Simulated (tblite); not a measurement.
Si3AsH8O: geometry relaxation

System: Si3AsH8O, multiplicity 2.
Method: GFN2-xTB geometry optimisation, gas phase (tblite 0.8.0).

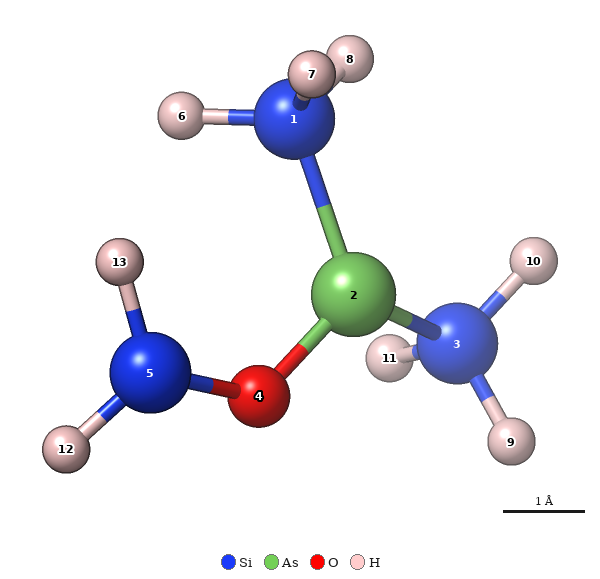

The input geometry (ball-and-stick view, seen at a tilt; atoms are numbered from 1 in the order of the input). Bond lengths as drawn: As–O 1.83 Å, As–Si 2.30 to 2.31 Å, H–Si 1.41 to 1.43 Å and O–Si 1.78 Å.

**Key numbers**

```csv
quantity,value
outcome,converged
total energy,−427.7866 eV
hardware,"1 CPU thread, shared host"
wall time,3.4 s
peak memory,0.18 GiB
```

**Input**
```
{"job": {"kind": "relax", "xc": "GFN2-xTB", "basis": "xTB"}, "charge": 0, "multiplicity": 2}
Si     1.034627     1.277088     0.103232
As     0.247952     0.478380    -1.905509
Si    -1.601493    -0.896941    -1.776804
O      1.504734     0.008688    -3.145632
Si     3.163171     0.651498    -3.233093
H      2.258043     0.625535     0.435960
H      1.290594     2.674557    -0.024664
H      0.087729     1.040900     1.115389
H     -2.187888    -1.018779    -3.062830
H     -2.543473    -0.340006    -0.868046
H     -1.204704    -2.186310    -1.317538
H      4.105115    -0.129266    -3.941502
H      3.630243     1.301915    -2.042941
```

The first line tells a small driver script what to run in tblite; the rest is the geometry in Å.

Launched with:
```bash
OMP_NUM_THREADS=1 python <driver script> task.json out
```

**Output**
```
step      E/eV     max force
  0    -426.19858    3.024
  1    -426.61777    2.224
  2    -426.93548    2.332
  3    -427.04089    1.423
  4    -427.22332    0.942
  5    -427.27609    1.054
  6    -427.33312    0.993
  7    -427.40552    0.596
  8    -427.43825    0.571
  9    -427.47020    0.542
 10    -427.50077    0.512
 11    -427.52217    0.413
 12    -427.54196    0.459
 13    -427.56495    0.480
 14    -427.58559    0.487
 15    -427.60491    0.385
 16    -427.62072    0.312
 17    -427.63027    0.265
 18    -427.63586    0.189
 19    -427.63985    0.195
 20    -427.64448    0.180
 21    -427.65250    0.349
 22    -427.66517    0.502
 23    -427.68033    0.474
 24    -427.69215    0.262
 25    -427.69925    0.199
 26    -427.70613    0.211
 27    -427.71659    0.318
 28    -427.72844    0.354
 29    -427.73908    0.279
 30    -427.74647    0.150
 31    -427.74925    0.118
 32    -427.75095    0.103
 33    -427.75289    0.107
 34    -427.75459    0.107
 35    -427.75636    0.118
 36    -427.75803    0.110
 37    -427.75959    0.126
 38    -427.76083    0.072
 39    -427.76169    0.059
 40    -427.76226    0.065
 41    -427.76297    0.098
 42    -427.76406    0.140
 43    -427.76536    0.141
 44    -427.76633    0.088
 45    -427.76670    0.036
 46    -427.76683    0.029
 47    -427.76692    0.027
 48    -427.76708    0.041
 49    -427.76734    0.056
 50    -427.76766    0.053
 51    -427.76790    0.038
 52    -427.76803    0.030
 53    -427.76814    0.031
 54    -427.76831    0.035
 55    -427.76857    0.041
 56    -427.76889    0.048
 57    -427.76920    0.051
 58    -427.76953    0.049
 59    -427.76988    0.053
 60    -427.77023    0.049
 61    -427.77051    0.044
 62    -427.77073    0.036
 63    -427.77098    0.052
 64    -427.77141    0.071
 65    -427.77206    0.078
 66    -427.77271    0.062
 67    -427.77317    0.054
 68    -427.77354    0.066
 69    -427.77409    0.068
 70    -427.77496    0.082
 71    -427.77599    0.079
 72    -427.77661    0.044
 73    -427.77673    0.050
 74    -427.77697    0.034
 75    -427.77707    0.029
 76    -427.77752    0.033
 77    -427.77805    0.050
 78    -427.77874    0.063
 79    -427.77926    0.048
 80    -427.77957    0.039
 81    -427.77978    0.042
 82    -427.78003    0.048
 83    -427.78035    0.062
 84    -427.78073    0.069
 85    -427.78124    0.063
 86    -427.78197    0.058
 87    -427.78217    0.045
 88    -427.78236    0.023
 89    -427.78245    0.028
 90    -427.78263    0.033
 91    -427.78292    0.043
 92    -427.78338    0.062
 93    -427.78384    0.056
 94    -427.78414    0.041
 95    -427.78432    0.032
 96    -427.78451    0.037
 97    -427.78487    0.051
 98    -427.78534    0.059
 99    -427.78571    0.043
100    -427.78589    0.032
101    -427.78597    0.027
102    -427.78604    0.025
103    -427.78614    0.026
104    -427.78623    0.025
105    -427.78630    0.028
106    -427.78636    0.025
107    -427.78643    0.023
108    -427.78649    0.019
109    -427.78653    0.015
110    -427.78655    0.014
111    -427.78657    0.013
112    -427.78659    0.011
113    -427.78661    0.012
114    -427.78663    0.010
115    -427.78664    0.006
```

**Trajectory as extended XYZ (Å, eV, eV/Å), 8 of the 30 frames kept, from step=0 to step=115**
```
13
Properties=species:S:1:pos:R:3:forces:R:3 step=0 energy=-426.19858
Si    1.0346    1.2771    0.1032    0.3840  -1.0230  -1.1220
As    0.2480    0.4784   -1.9055   -1.2150   2.0690  -0.6440
Si   -1.6015   -0.8969   -1.7768    1.5140  -0.1600   0.0550
O     1.5047    0.0087   -3.1456    2.8180   0.0760   0.3790
Si    3.1632    0.6515   -3.2331   -3.0120   0.1270  -0.2420
H     2.2580    0.6255    0.4360    0.9030  -0.3100   0.4540
H     1.2906    2.6746   -0.0247    0.1300   0.8950  -0.0790
H     0.0877    1.0409    1.1154   -0.9010  -0.1460   0.9370
H    -2.1879   -1.0188   -3.0628   -0.4390  -0.0550  -0.9340
H    -2.5435   -0.3400   -0.8680   -0.4790   0.4750   0.5770
H    -1.2047   -2.1863   -1.3175   -0.0450  -1.0780   0.3370
H     4.1051   -0.1293   -3.9415    0.2990  -0.8580  -0.2520
H     3.6302    1.3019   -2.0429    0.0430  -0.0130   0.5340
13
Properties=species:S:1:pos:R:3:forces:R:3 step=16 energy=-427.62072
Si    1.0190    1.2512    0.0067   -0.0670  -0.1550  -0.1180
As    0.1488    0.8575   -2.1249    0.1440   0.0060  -0.1150
Si   -1.3795   -0.8688   -1.8375    0.1640   0.0330   0.0660
O     1.6100   -0.0742   -2.7956   -0.2410   0.1840   0.0710
Si    2.9586    0.7418   -3.2183    0.1610  -0.1140   0.0580
H     2.2354    0.5233    0.3729    0.0540  -0.0700  -0.0500
H     1.3516    2.6791    0.0329    0.0270   0.1200   0.0800
H     0.0486    0.9652    1.0599   -0.1360   0.0360   0.1140
H    -2.1088   -1.0861   -3.0869   -0.0430  -0.0010  -0.1570
H    -2.3339   -0.2976   -0.8889   -0.2000   0.0740   0.1260
H    -1.0664   -2.1994   -1.3213    0.2070  -0.0820   0.0460
H     3.7190   -0.3333   -3.8581   -0.0100   0.0310   0.0350
H     3.5821    1.3286   -2.0047   -0.0600  -0.0610  -0.1560
13
Properties=species:S:1:pos:R:3:forces:R:3 step=32 energy=-427.75095
Si    0.9026    1.2738    0.0159    0.0510  -0.0090  -0.0310
As    0.0821    1.1094   -2.1662   -0.0230   0.0060   0.0110
Si   -1.2714   -0.7484   -1.8194    0.0000  -0.0830   0.0060
O     1.4734    0.0926   -2.8054   -0.0260   0.0920  -0.0340
Si    2.9362    0.6369   -3.2721   -0.0680  -0.0420  -0.0090
H     2.0295    0.3426    0.1670   -0.0240   0.0410   0.0920
H     1.3975    2.6407    0.2673    0.0070  -0.0550  -0.0080
H    -0.0846    0.9829    1.0656    0.0090   0.0000  -0.0340
H    -1.9406   -1.1491   -3.0650    0.0230  -0.0120  -0.0560
H    -2.3535   -0.4315   -0.8744    0.0280   0.0100   0.0360
H    -0.5542   -1.9285   -1.3126   -0.0200   0.0560  -0.0040
H     3.5573   -0.5982   -3.7373   -0.0060  -0.0550  -0.0150
H     3.6103    1.2640   -2.1275    0.0490   0.0530   0.0460
13
Properties=species:S:1:pos:R:3:forces:R:3 step=48 energy=-427.76708
Si    0.9021    1.2642    0.0218    0.0140   0.0250  -0.0070
As    0.0467    1.1693   -2.1504   -0.0030  -0.0100   0.0010
Si   -1.2408   -0.7434   -1.8273    0.0010   0.0250  -0.0060
O     1.4174    0.1963   -2.8690    0.0020   0.0050   0.0020
Si    2.9270    0.6231   -3.2920   -0.0300  -0.0180  -0.0210
H     2.0005    0.3156    0.2411   -0.0150  -0.0110   0.0130
H     1.4370    2.6111    0.2868    0.0000  -0.0130   0.0080
H    -0.1311    0.9968    1.0314    0.0110   0.0210   0.0070
H    -1.8682   -1.1768   -3.0843    0.0060   0.0010  -0.0090
H    -2.3233   -0.4663   -0.8693    0.0050  -0.0100  -0.0110
H    -0.4647   -1.8753   -1.3092    0.0060  -0.0270   0.0100
H     3.4580   -0.6808   -3.6841    0.0020   0.0060  -0.0060
H     3.6240    1.2535   -2.1595    0.0020   0.0070   0.0190
13
Properties=species:S:1:pos:R:3:forces:R:3 step=68 energy=-427.77354
Si    0.9176    1.2848    0.0575    0.0240   0.0130  -0.0130
As    0.0255    1.1800   -2.0982   -0.0120  -0.0420  -0.0170
Si   -1.2150   -0.7694   -1.8363   -0.0210  -0.0110   0.0240
O     1.3696    0.2061   -2.8665    0.0520   0.0360   0.0190
Si    2.8759    0.6319   -3.3009    0.0050   0.0060  -0.0400
H     1.9103    0.2416    0.3430   -0.0250  -0.0250   0.0110
H     1.5985    2.5760    0.2583   -0.0060  -0.0060  -0.0110
H    -0.1469    1.2022    1.0665    0.0140  -0.0010  -0.0010
H    -1.7493   -1.1814   -3.1418   -0.0150  -0.0070  -0.0120
H    -2.3533   -0.5626   -0.9291   -0.0170   0.0110  -0.0010
H    -0.4427   -1.9031   -1.3112    0.0230   0.0160   0.0050
H     3.4069   -0.6577   -3.7412   -0.0240   0.0190   0.0180
H     3.5876    1.2388   -2.1641    0.0020  -0.0100   0.0180
13
Properties=species:S:1:pos:R:3:forces:R:3 step=84 energy=-427.78073
Si    0.9190    1.2885    0.0811   -0.0350  -0.0450  -0.0030
As   -0.0235    1.1756   -2.0538    0.0230  -0.0610   0.0240
Si   -1.2102   -0.8201   -1.8445   -0.0060   0.0210   0.0060
O     1.3626    0.2629   -2.8249   -0.0480   0.0130   0.0050
Si    2.8524    0.7022   -3.2930   -0.0030   0.0480   0.0140
H     1.7060    0.1101    0.4746   -0.0320   0.0080  -0.0090
H     1.8332    2.4404    0.1372    0.0070   0.0210   0.0150
H    -0.1178    1.5026    1.1024    0.0270  -0.0020  -0.0510
H    -1.6557   -1.2533   -3.1794    0.0140   0.0070   0.0330
H    -2.4131   -0.6644   -1.0098    0.0400   0.0130  -0.0130
H    -0.4082   -1.9127   -1.2757   -0.0090   0.0110   0.0010
H     3.3274   -0.5672   -3.8348    0.0260  -0.0140  -0.0050
H     3.6125    1.2227   -2.1433   -0.0040  -0.0200  -0.0150
13
Properties=species:S:1:pos:R:3:forces:R:3 step=100 energy=-427.78589
Si    0.9069    1.2635    0.0599   -0.0050  -0.0180  -0.0100
As   -0.0180    1.1687   -2.0757   -0.0040   0.0150  -0.0100
Si   -1.1948   -0.8200   -1.8154   -0.0040  -0.0320   0.0000
O     1.3713    0.2813   -2.8630   -0.0080  -0.0160  -0.0050
Si    2.8634    0.7511   -3.2961    0.0140   0.0100   0.0150
H     1.5810    0.0308    0.4902    0.0110   0.0100   0.0130
H     1.8969    2.3512    0.1258   -0.0010  -0.0060   0.0200
H    -0.1491    1.5659    1.0335    0.0030   0.0130   0.0060
H    -1.6426   -1.2978   -3.1318   -0.0060  -0.0020   0.0030
H    -2.3885   -0.6210   -0.9803    0.0000   0.0100  -0.0060
H    -0.4137   -1.9069   -1.2060    0.0070   0.0190  -0.0050
H     3.3585   -0.4873   -3.8923    0.0030   0.0020  -0.0050
H     3.6135    1.2078   -2.1128   -0.0100  -0.0070  -0.0160
13
Properties=species:S:1:pos:R:3:forces:R:3 step=115 energy=-427.78664
Si    0.9058    1.2559    0.0604    0.0040   0.0010  -0.0030
As   -0.0148    1.1645   -2.0789   -0.0030  -0.0030  -0.0020
Si   -1.1946   -0.8238   -1.8156    0.0030   0.0040   0.0000
O     1.3711    0.2748   -2.8733   -0.0020   0.0010   0.0030
Si    2.8610    0.7613   -3.2984   -0.0030   0.0000  -0.0020
H     1.5554    0.0199    0.5190   -0.0010   0.0020   0.0030
H     1.9180    2.3229    0.1310   -0.0030  -0.0020   0.0010
H    -0.1496    1.5989    1.0213   -0.0040   0.0000   0.0030
H    -1.6439   -1.3156   -3.1259    0.0020   0.0010  -0.0010
H    -2.3895   -0.6145   -0.9851    0.0000   0.0020   0.0020
H    -0.4059   -1.8973   -1.1944    0.0010  -0.0030  -0.0010
H     3.3659   -0.4623   -3.9162    0.0010  -0.0040  -0.0050
H     3.6057    1.2025   -2.1078    0.0040   0.0010   0.0020
```

Hardware used: one thread of Arm Neoverse V2. The machine was shared with other jobs.
